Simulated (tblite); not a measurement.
**BNH$_{4}$O$_{2}$: geometry relaxation**

BNH$_{4}$O$_{2}$, SMILES NB(O)O, computed with GFN2-xTB geometry optimisation, gas phase (tblite 0.8.0).

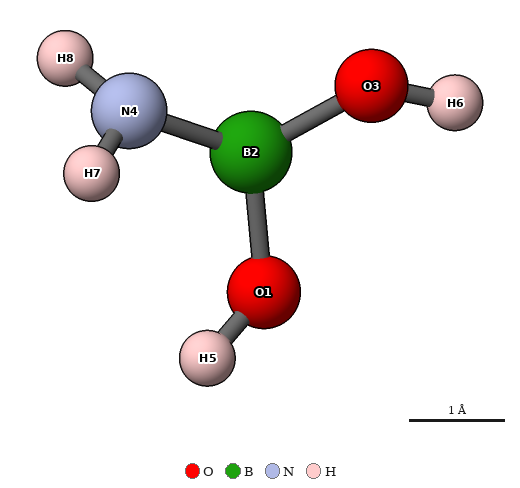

The structure as given in the input (ball-and-stick view, seen at a tilt; atoms are numbered from 1 in the order of the input). Bond lengths as drawn: B–N 1.55 Å, B–O 1.50 to 1.51 Å, H–N 0.99 to 1.05 Å and H–O 0.97 to 0.98 Å.

**Input**
```
{"job": {"kind": "relax", "xc": "GFN2-xTB", "basis": "xTB"}, "charge": 0, "multiplicity": 1}
O      1.746517    -1.305283     0.678200
B      0.495057    -0.627324     0.188007
O      0.715761     0.581571    -0.671925
N     -0.676870    -0.538838     1.205197
H      1.905713    -1.584464     1.607840
H      1.417233     0.677128    -1.336724
H     -0.435337    -0.494694     2.164514
H     -1.500026    -1.137335     0.959648
```

The first line tells a small driver script what to run in tblite; the rest is the geometry in Å.

Machine: 1 CPU thread, shared host.

Run as:
```bash
OMP_NUM_THREADS=1 python <driver script> task.json out
```

**The program's output**
```
step      E/eV     max force
  0    -390.72102    4.239
  1    -391.29927    2.908
  2    -391.83779    1.538
  3    -391.92978    0.898
  4    -391.99604    1.021
  5    -392.06667    1.468
  6    -392.15743    1.093
  7    -392.20247    0.960
  8    -392.25723    0.541
  9    -392.28362    0.594
 10    -392.31469    0.466
 11    -392.33693    0.574
 12    -392.36648    0.622
 13    -392.40640    0.921
 14    -392.44410    0.810
 15    -392.47520    0.650
 16    -392.48688    0.881
 17    -392.52207    0.766
 18    -392.54411    0.496
 19    -392.58219    0.497
 20    -392.59488    0.743
 21    -392.61531    0.444
 22    -392.62795    0.277
 23    -392.63768    0.235
 24    -392.64580    0.385
 25    -392.65134    0.300
 26    -392.65397    0.632
 27    -392.66168    0.226
 28    -392.66468    0.158
 29    -392.66665    0.176
 30    -392.66764    0.144
 31    -392.66841    0.090
 32    -392.66908    0.110
 33    -392.66994    0.128
 34    -392.67100    0.156
 35    -392.67221    0.143
 36    -392.67320    0.100
 37    -392.67370    0.086
 38    -392.67396    0.044
 39    -392.67411    0.031
 40    -392.67420    0.037
 41    -392.67429    0.041
 42    -392.67443    0.046
 43    -392.67461    0.036
 44    -392.67476    0.038
 45    -392.67482    0.017
 46    -392.67484    0.016
 47    -392.67485    0.013
 48    -392.67487    0.008
 49    -392.67488    0.010
 50    -392.67488    0.006
```

**Trajectory as extended XYZ (Å, eV, eV/Å), 26 frames, from step=0 to step=50**
```
8
Properties=species:S:1:pos:R:3:forces:R:3 step=0 energy=-390.72102
O     1.7465   -1.3053    0.6782   -1.6490   0.9390  -0.7350
B     0.4951   -0.6273    0.1880    2.1560   2.7550   2.3950
O     0.7158    0.5816   -0.6719   -0.9130  -3.0390   1.1020
N    -0.6769   -0.5388    1.2052    0.3520  -0.9480  -3.5290
H     1.9057   -1.5845    1.6078   -0.8810   0.3460  -1.2280
H     1.4172    0.6771   -1.3367   -0.2980  -0.6170   0.7910
H    -0.4353   -0.4947    2.1645    0.0920  -0.4460   0.5100
H    -1.5000   -1.1373    0.9596    1.1390   1.0110   0.6930
8
Properties=species:S:1:pos:R:3:forces:R:3 step=2 energy=-391.83779
O     1.6746   -1.2579    0.6478    1.0240   0.0270   0.1070
B     0.5947   -0.5013    0.2971   -0.2700  -0.2160   0.9540
O     0.6820    0.4403   -0.6323    0.0170   0.5980  -1.4160
N    -0.6254   -0.5620    1.1070    0.2130   0.2800   1.4970
H     1.8589   -1.5666    1.5426   -0.5640   0.0360  -0.5030
H     1.3906    0.6410   -1.2824   -0.5600  -0.7060   1.0790
H    -0.4432   -0.5190    2.1345   -0.1360  -0.2320  -1.2640
H    -1.4641   -1.1037    0.9804    0.2760   0.2130  -0.4530
8
Properties=species:S:1:pos:R:3:forces:R:3 step=4 energy=-391.99604
O     1.7013   -1.2430    0.6377    0.5040   0.4800  -0.2070
B     0.6025   -0.4803    0.3404   -0.0270   0.0810  -0.3120
O     0.6563    0.4277   -0.6572   -0.8040  -0.1060   0.0640
N    -0.6123   -0.5566    1.1293   -0.0130   0.1680  -0.3640
H     1.8308   -1.5669    1.5222   -0.2720  -0.2360   0.0870
H     1.3822    0.6098   -1.2452    0.3430  -0.4210   0.2090
H    -0.4460   -0.5319    2.1025    0.1530  -0.1540   0.9970
H    -1.4467   -1.0879    0.9651    0.1170   0.1870  -0.4760
8
Properties=species:S:1:pos:R:3:forces:R:3 step=6 energy=-392.15743
O     1.7780   -1.1747    0.6142   -0.5770   0.6120   0.6980
B     0.6172   -0.4414    0.3741    0.0900  -0.1160  -0.9020
O     0.5579    0.3966   -0.6937    0.5510  -0.1870  -0.0420
N    -0.5866   -0.5320    1.1506    0.0070  -0.1360  -0.1610
H     1.7637   -1.5855    1.4885    0.1020  -0.0070  -0.5050
H     1.3911    0.5238   -1.1644   -0.3120  -0.1970   0.1350
H    -0.4415   -0.5682    2.1263    0.0010  -0.2920   1.0200
H    -1.4118   -1.0479    0.8992    0.1380   0.3220  -0.2430
8
Properties=species:S:1:pos:R:3:forces:R:3 step=8 energy=-392.25723
O     1.7882   -1.1068    0.6335   -0.2460   0.3460   0.2490
B     0.6165   -0.4366    0.3491   -0.3840  -0.1600   0.3450
O     0.5362    0.3773   -0.7149    0.1470  -0.0310  -0.2150
N    -0.5678   -0.5262    1.1726    0.1970  -0.2520   0.3970
H     1.7394   -1.5983    1.4548    0.1290  -0.0200  -0.1590
H     1.3874    0.4750   -1.1285    0.2010   0.0390  -0.3690
H    -0.4418   -0.6025    2.1748   -0.1200  -0.2950  -0.2890
H    -1.3900   -1.0111    0.8533    0.0760   0.3730   0.0410
8
Properties=species:S:1:pos:R:3:forces:R:3 step=10 energy=-392.31469
O     1.7830   -1.0320    0.6624    0.2830  -0.0070   0.0520
B     0.5961   -0.4345    0.3506   -0.0840   0.2530   0.3490
O     0.5273    0.3547   -0.7417    0.0020  -0.0950  -0.1310
N    -0.5449   -0.5400    1.2028   -0.0730  -0.1910   0.1790
H     1.7287   -1.6101    1.4199    0.1420  -0.0050   0.0660
H     1.3963    0.4387   -1.1241    0.1160   0.0370  -0.3250
H    -0.4480   -0.6494    2.2028   -0.0640  -0.2920  -0.3460
H    -1.3705   -0.9566    0.8221   -0.3210   0.3000   0.1570
8
Properties=species:S:1:pos:R:3:forces:R:3 step=12 energy=-392.36648
O     1.7883   -0.9632    0.6971    0.4350  -0.1340   0.0730
B     0.5817   -0.4098    0.3764    0.4590   0.2440  -0.1570
O     0.5282    0.3206   -0.7722   -0.0900  -0.0690   0.1140
N    -0.5310   -0.5708    1.2287   -0.3080  -0.0310  -0.4740
H     1.7330   -1.6184    1.3892    0.1580   0.0820   0.1360
H     1.4067    0.4105   -1.1454   -0.1330  -0.0600  -0.0950
H    -0.4590   -0.7166    2.2100    0.0090  -0.3160   0.2490
H    -1.3800   -0.8815    0.8110   -0.5310   0.2850   0.1530
8
Properties=species:S:1:pos:R:3:forces:R:3 step=14 energy=-392.44410
O     1.8173   -0.8871    0.7539    0.2420   0.0220   0.0640
B     0.5914   -0.3619    0.4166    0.3840  -0.3280  -0.5080
O     0.5399    0.2701   -0.8035   -0.2010   0.1040   0.4140
N    -0.5336   -0.6251    1.2339   -0.1990   0.1070  -0.7780
H     1.7649   -1.6188    1.3633    0.1110   0.1260   0.2310
H     1.4101    0.3824   -1.2023   -0.3120  -0.1700   0.2130
H    -0.4794   -0.8369    2.2055    0.0370  -0.2010   0.1810
H    -1.4425   -0.7520    0.8273   -0.0610   0.3400   0.1820
8
Properties=species:S:1:pos:R:3:forces:R:3 step=16 energy=-392.48688
O     1.8658   -0.8413    0.7868   -0.3580  -0.5700   0.4890
B     0.6195   -0.3554    0.4208   -0.2340  -0.5950  -0.1300
O     0.5318    0.2518   -0.8015    0.0160   0.1690   0.2350
N    -0.5424   -0.6522    1.2026   -0.1090  -0.1160   0.1170
H     1.7956   -1.6131    1.3746    0.1960   0.7860  -0.2610
H     1.3907    0.3547   -1.2278   -0.3200  -0.1000   0.2170
H    -0.4917   -0.9294    2.1873    0.0180   0.1500  -0.8680
H    -1.5012   -0.6442    0.8521    0.7920   0.2770   0.2010
8
Properties=species:S:1:pos:R:3:forces:R:3 step=18 energy=-392.54411
O     1.8579   -0.8757    0.7846   -0.1790   0.1600  -0.2080
B     0.6208   -0.3957    0.3994   -0.2390  -0.3130   0.1900
O     0.5355    0.2777   -0.7746   -0.1750   0.1180  -0.0600
N    -0.5452   -0.6523    1.1810    0.1440  -0.2000   0.2170
H     1.8157   -1.5947    1.4042    0.0530  -0.0100   0.3050
H     1.3736    0.3694   -1.2290   -0.0410  -0.0570   0.1050
H    -0.4863   -0.9114    2.1588    0.0910  -0.0220  -0.4030
H    -1.5038   -0.6466    0.8703    0.3460   0.3240  -0.1460
8
Properties=species:S:1:pos:R:3:forces:R:3 step=20 energy=-392.59488
O     1.8646   -0.8391    0.8110   -0.0800  -0.1300  -0.2670
B     0.6156   -0.4360    0.3938    0.0010   0.3110  -0.0220
O     0.5085    0.2750   -0.7649   -0.0920  -0.1680   0.0580
N    -0.5338   -0.6892    1.1659   -0.6790  -0.0360  -0.3000
H     1.8451   -1.5662    1.4253    0.0670   0.0590   0.2450
H     1.3444    0.3332   -1.2227    0.0640   0.0650  -0.0280
H    -0.4833   -0.9789    2.1183    0.0340  -0.1960   0.2700
H    -1.4932   -0.5281    0.8681    0.6840   0.0950   0.0440
8
Properties=species:S:1:pos:R:3:forces:R:3 step=22 energy=-392.62795
O     1.8649   -0.8226    0.8151   -0.0100  -0.2400  -0.1380
B     0.6121   -0.4311    0.4038    0.0180   0.0610   0.0170
O     0.4888    0.2534   -0.7624    0.0170   0.0190  -0.1180
N    -0.5442   -0.7204    1.1500   -0.0180  -0.0670   0.0700
H     1.8680   -1.5389    1.4473    0.0270   0.1800   0.1210
H     1.3259    0.3112   -1.2202    0.0170   0.0930  -0.0380
H    -0.4844   -1.0464    2.0957   -0.1520  -0.0680   0.0500
H    -1.4631   -0.4345    0.8655    0.1010   0.0220   0.0360
8
Properties=species:S:1:pos:R:3:forces:R:3 step=24 energy=-392.64580
O     1.8606   -0.8541    0.7963    0.0290  -0.1360  -0.0720
B     0.6105   -0.4383    0.4048    0.0430  -0.1170  -0.0370
O     0.4842    0.2555   -0.7558    0.0170   0.0650  -0.1090
N    -0.5568   -0.7492    1.1308    0.3440  -0.0510   0.1660
H     1.9002   -1.5025    1.4989   -0.0890   0.1910  -0.0120
H     1.3103    0.3225   -1.2321    0.0240   0.0550   0.0160
H    -0.4939   -1.0870    2.0719   -0.1900  -0.0630   0.0800
H    -1.4471   -0.3762    0.8799   -0.1780   0.0570  -0.0320
8
Properties=species:S:1:pos:R:3:forces:R:3 step=26 energy=-392.65397
O     1.8561   -0.9122    0.7572    0.0020  -0.1040   0.1730
B     0.6106   -0.4556    0.3931    0.0990  -0.0710  -0.1300
O     0.4809    0.2732   -0.7554    0.0790  -0.1260   0.1260
N    -0.5538   -0.7605    1.1277    0.5590  -0.1190   0.2700
H     1.9101   -1.4614    1.5466   -0.1420   0.2620  -0.3300
H     1.3063    0.3478   -1.2332   -0.0060   0.0210   0.0300
H    -0.5134   -1.0949    2.0720   -0.0660  -0.0910   0.0360
H    -1.4287   -0.3657    0.8868   -0.5250   0.2280  -0.1760
8
Properties=species:S:1:pos:R:3:forces:R:3 step=28 energy=-392.66468
O     1.8590   -0.9083    0.7549    0.0690   0.0620  -0.1270
B     0.6156   -0.4578    0.3895   -0.0440  -0.0660   0.0120
O     0.4807    0.2677   -0.7576    0.0360  -0.0950   0.0870
N    -0.5430   -0.7576    1.1378   -0.0480   0.1320   0.0710
H     1.8981   -1.4549    1.5355   -0.0650   0.0150   0.0280
H     1.3090    0.3451   -1.2280    0.0240   0.0350  -0.0180
H    -0.5209   -1.0996    2.0815   -0.0170  -0.0500  -0.0540
H    -1.4304   -0.3639    0.8811    0.0450  -0.0340   0.0010
8
Properties=species:S:1:pos:R:3:forces:R:3 step=30 energy=-392.66764
O     1.8636   -0.9137    0.7408    0.0120  -0.0190   0.0300
B     0.6171   -0.4632    0.3873   -0.0300  -0.0350   0.0450
O     0.4804    0.2627   -0.7562    0.0140  -0.0340  -0.0190
N    -0.5369   -0.7487    1.1472   -0.0810   0.1120   0.0410
H     1.8859   -1.4450    1.5341    0.0180   0.0220  -0.0200
H     1.3113    0.3480   -1.2216   -0.0020   0.0260  -0.0200
H    -0.5272   -1.1010    2.0875    0.0100  -0.0400  -0.0790
H    -1.4261   -0.3684    0.8757    0.0580  -0.0320   0.0240
8
Properties=species:S:1:pos:R:3:forces:R:3 step=32 energy=-392.66908
O     1.8663   -0.9138    0.7381   -0.0470  -0.0500   0.0870
B     0.6164   -0.4676    0.3898    0.0180   0.0260  -0.0370
O     0.4818    0.2560   -0.7555   -0.0190  -0.0010  -0.0560
N    -0.5390   -0.7417    1.1505    0.0560   0.0560   0.0410
H     1.8864   -1.4388    1.5358    0.0490   0.0110  -0.0160
H     1.3106    0.3505   -1.2239   -0.0160   0.0000   0.0170
H    -0.5292   -1.1119    2.0832   -0.0180  -0.0380  -0.0490
H    -1.4251   -0.3619    0.8767   -0.0230  -0.0040   0.0130
8
Properties=species:S:1:pos:R:3:forces:R:3 step=34 energy=-392.67100
O     1.8665   -0.9182    0.7390   -0.0420  -0.0090   0.0150
B     0.6165   -0.4740    0.3903    0.0100   0.0720  -0.0730
O     0.4808    0.2460   -0.7583   -0.0370   0.0120  -0.0480
N    -0.5407   -0.7306    1.1538    0.1450   0.0090   0.0560
H     1.8965   -1.4257    1.5454    0.0330  -0.0390   0.0510
H     1.3066    0.3549   -1.2288   -0.0080  -0.0270   0.0400
H    -0.5354   -1.1391    2.0704   -0.0400  -0.0130  -0.0500
H    -1.4228   -0.3425    0.8830   -0.0600  -0.0060   0.0090
8
Properties=species:S:1:pos:R:3:forces:R:3 step=36 energy=-392.67320
O     1.8647   -0.9263    0.7388    0.0070   0.0480  -0.0800
B     0.6181   -0.4758    0.3869   -0.0290   0.0350  -0.0010
O     0.4759    0.2345   -0.7669   -0.0110   0.0180  -0.0110
N    -0.5347   -0.7107    1.1626    0.0710   0.0010   0.0440
H     1.9053   -1.4132    1.5562   -0.0050  -0.0570   0.0820
H     1.3038    0.3586   -1.2285    0.0140  -0.0320   0.0080
H    -0.5454   -1.1673    2.0558   -0.0060  -0.0010  -0.0390
H    -1.4195   -0.3291    0.8898   -0.0400  -0.0120  -0.0020
8
Properties=species:S:1:pos:R:3:forces:R:3 step=38 energy=-392.67396
O     1.8651   -0.9249    0.7382   -0.0030   0.0240  -0.0370
B     0.6184   -0.4716    0.3864   -0.0120  -0.0040   0.0250
O     0.4736    0.2298   -0.7721    0.0100   0.0270   0.0060
N    -0.5297   -0.6976    1.1699   -0.0220   0.0170   0.0060
H     1.9036   -1.4151    1.5555   -0.0080  -0.0110   0.0240
H     1.3055    0.3564   -1.2255    0.0150  -0.0240  -0.0190
H    -0.5475   -1.1725    2.0523    0.0210  -0.0190  -0.0010
H    -1.4208   -0.3337    0.8903   -0.0010  -0.0100  -0.0040
8
Properties=species:S:1:pos:R:3:forces:R:3 step=40 energy=-392.67420
O     1.8652   -0.9202    0.7393   -0.0160  -0.0200   0.0190
B     0.6175   -0.4687    0.3877    0.0040   0.0060   0.0010
O     0.4747    0.2300   -0.7732    0.0110   0.0240   0.0120
N    -0.5300   -0.6928    1.1725   -0.0080   0.0030   0.0040
H     1.9019   -1.4197    1.5525   -0.0050   0.0290  -0.0230
H     1.3076    0.3531   -1.2263    0.0030  -0.0230  -0.0100
H    -0.5452   -1.1725    2.0525    0.0120  -0.0130  -0.0030
H    -1.4238   -0.3384    0.8897   -0.0010  -0.0050   0.0000
8
Properties=species:S:1:pos:R:3:forces:R:3 step=42 energy=-392.67443
O     1.8637   -0.9193    0.7396   -0.0060  -0.0330   0.0300
B     0.6165   -0.4670    0.3886    0.0020   0.0270  -0.0210
O     0.4770    0.2341   -0.7722    0.0110   0.0080   0.0150
N    -0.5312   -0.6905    1.1736    0.0230  -0.0170   0.0170
H     1.9016   -1.4203    1.5521   -0.0080   0.0350  -0.0290
H     1.3094    0.3492   -1.2292   -0.0120  -0.0220   0.0100
H    -0.5424   -1.1743    2.0522   -0.0020   0.0050  -0.0260
H    -1.4265   -0.3413    0.8901   -0.0070  -0.0010   0.0050
8
Properties=species:S:1:pos:R:3:forces:R:3 step=44 energy=-392.67476
O     1.8609   -0.9237    0.7371    0.0120  -0.0090   0.0080
B     0.6159   -0.4641    0.3886   -0.0030   0.0190  -0.0140
O     0.4790    0.2411   -0.7697    0.0070  -0.0070   0.0050
N    -0.5306   -0.6863    1.1756    0.0110  -0.0180   0.0180
H     1.9008   -1.4144    1.5550   -0.0110   0.0110  -0.0100
H     1.3103    0.3420   -1.2318   -0.0110  -0.0080   0.0110
H    -0.5401   -1.1815    2.0481   -0.0110   0.0140  -0.0330
H    -1.4282   -0.3424    0.8918    0.0060  -0.0020   0.0140
8
Properties=species:S:1:pos:R:3:forces:R:3 step=46 energy=-392.67484
O     1.8610   -0.9258    0.7356    0.0040   0.0090  -0.0030
B     0.6163   -0.4633    0.3885    0.0000  -0.0040   0.0000
O     0.4783    0.2411   -0.7693    0.0010   0.0020  -0.0020
N    -0.5294   -0.6847    1.1765   -0.0050  -0.0040   0.0040
H     1.9003   -1.4107    1.5565   -0.0070  -0.0020   0.0020
H     1.3096    0.3401   -1.2311    0.0040  -0.0010  -0.0050
H    -0.5410   -1.1854    2.0451   -0.0060   0.0030  -0.0090
H    -1.4271   -0.3405    0.8929    0.0100  -0.0030   0.0120
8
Properties=species:S:1:pos:R:3:forces:R:3 step=48 energy=-392.67487
O     1.8616   -0.9248    0.7358   -0.0040   0.0060   0.0000
B     0.6165   -0.4633    0.3887    0.0030  -0.0050  -0.0010
O     0.4781    0.2399   -0.7697    0.0000   0.0060  -0.0040
N    -0.5291   -0.6844    1.1769   -0.0010   0.0010  -0.0060
H     1.9000   -1.4097    1.5568   -0.0030  -0.0020   0.0030
H     1.3095    0.3394   -1.2314    0.0040  -0.0010  -0.0040
H    -0.5421   -1.1880    2.0434   -0.0020  -0.0040   0.0070
H    -1.4264   -0.3386    0.8944    0.0040  -0.0010   0.0060
8
Properties=species:S:1:pos:R:3:forces:R:3 step=50 energy=-392.67488
O     1.8617   -0.9233    0.7364   -0.0030   0.0000   0.0010
B     0.6164   -0.4630    0.3886    0.0020   0.0010  -0.0030
O     0.4786    0.2406   -0.7698   -0.0010   0.0010  -0.0020
N    -0.5292   -0.6850    1.1767    0.0020   0.0010  -0.0050
H     1.8996   -1.4093    1.5568   -0.0020   0.0000   0.0020
H     1.3097    0.3381   -1.2325    0.0000   0.0000   0.0010
H    -0.5425   -1.1896    2.0426    0.0020  -0.0030   0.0050
H    -1.4263   -0.3376    0.8959   -0.0010   0.0000   0.0010
```

**Key numbers**

```csv
quantity,value
outcome,converged
total energy,−392.6749 eV
wall time,0.54 s
peak memory,0.18 GiB
```

Hardware used: one thread of AMD EPYC 7R43. The machine was shared with other jobs.
